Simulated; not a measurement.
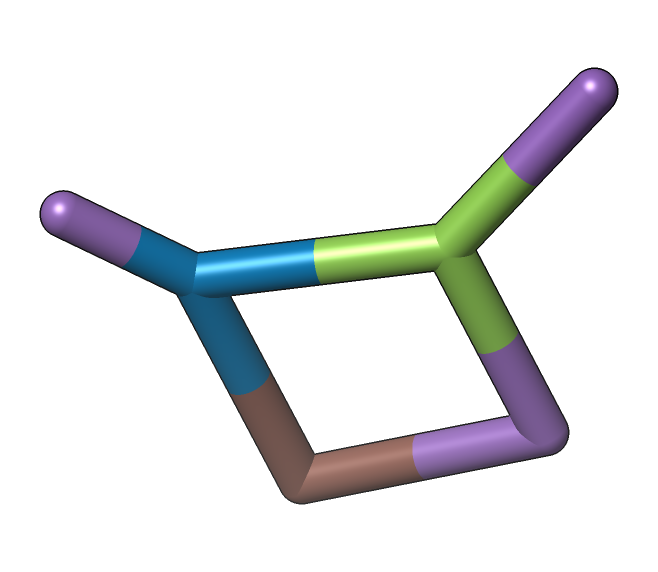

Rendered structure (stick style). Colours: lithium brown, carbon blue, aluminium green, hydrogen purple.

State: neutral, doublet. Computed geometry: PBE0-D4/def2-TZVP optimisation. No frequency run is at hand to confirm it as a minimum.

Identify the structure.

The molecule is CH3AlLi. This geometry has C1 symmetry. It is an open-shell species. Coordination, clear cases only: 1 Li bent.

More results for the same structure follow; atom numbers are the same in all pictures, views and colours differ.

### Electronic properties

No frequency run is at hand to confirm it as a minimum. Properties computed with UHF-CCSD(T), frozen core/def2-TZVPP.

What is the T1 diagnostic?

Answer. 0.024.

What is the ⟨S²⟩ of the determinant?

Answer. 0.760.

### Dipole moment

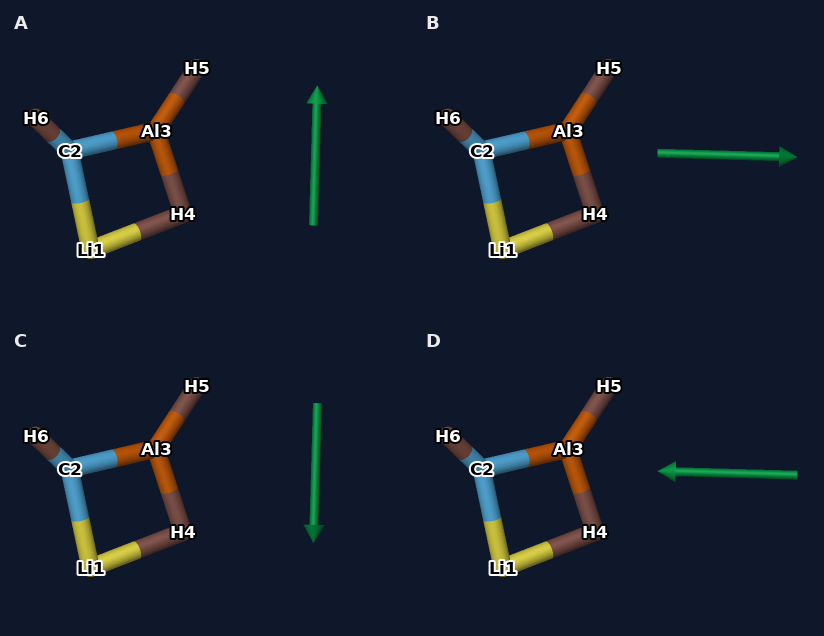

The same molecule four times, each with an arrow. No frequency run is at hand to confirm it as a minimum. Method: UKS PBE0-D4/def2-TZVP.

Which arrow points along the dipole moment, from the negative to the positive end?

Answer. C. The dipole moment is 3.86 D; it points from the side of H5 to the side of Li1 (the outermost atoms at the two ends).

### Charges

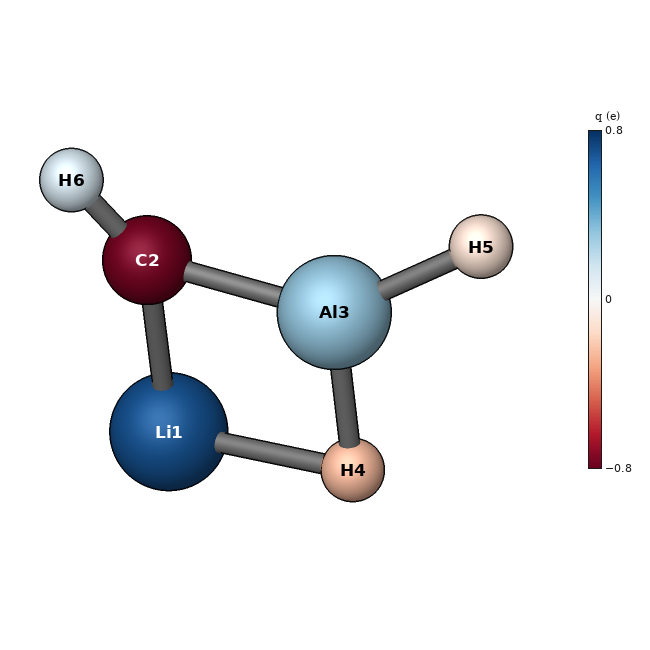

Atoms are coloured by their Mulliken charges. No frequency run is at hand to confirm it as a minimum. Properties computed with UKS PBE0-D4/def2-TZVP.

Which atom carries the highest charge (most positive or least negative)?

Answer. Li1 (0.70 e).

And the lowest?

Answer. C2 (−0.77 e).

List the Mulliken charges.

```json
{"atom": "Li1", "value (e)": "0.70"}
{"atom": "C2", "value (e)": "−0.77"}
{"atom": "Al3", "value (e)": "0.31"}
{"atom": "H4", "value (e)": "−0.25"}
{"atom": "H5", "value (e)": "−0.11"}
{"atom": "H6", "value (e)": "0.13"}
```

Mulliken values depend strongly on the basis set and can even reverse the polarity of a bond.

Wall times with 6 atoms in the input: CCSD(T)/def2-TZVPP, 22 s; PBE0-D4/def2-TZVP, 27 s. They ran on 2 threads of Arm Neoverse V2. Launch command: `dft run in.yaml --threads 2 --pin off --events-out ev --progress --plain --max-ram 4352MiB`. The times give a sense of scale, and aren't a controlled comparison. The hosts were shared, so the times are rough. The program was a development build.
